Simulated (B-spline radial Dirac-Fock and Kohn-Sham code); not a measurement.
Tennessine (Z = 117). Method: a Dirac–Hartree–Slater potential of the neutral atom, no hole, surface-current nucleus (computed with a radial B-spline solver).

A figure with this caption is to be made: «L3-subshell internal conversion coefficients against transition energy, at the marked points and joined by straight lines (also across edges).» What will it show?

M1 goes from 1.71 at 33.3 keV to 1.72 × 10⁻⁵ at 1740 keV; M2 goes from 28300 at 33.3 keV to 1.19 × 10⁻⁴ at 1740 keV; M3 goes from 7.96 × 10⁶ at 33.3 keV to 7.31 × 10⁻⁴ at 1740 keV; M4 goes from 3.19 × 10⁸ at 33.3 keV to 0.00263 at 1740 keV.

The computed plot:

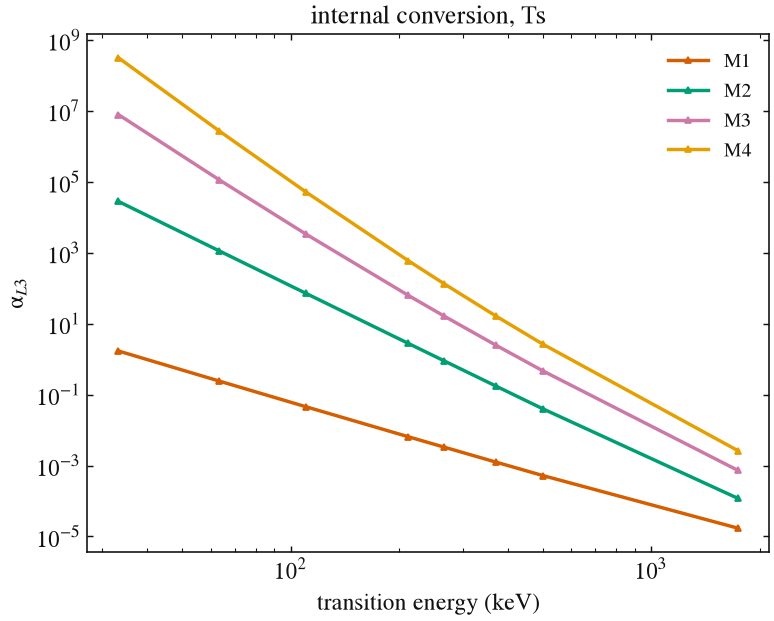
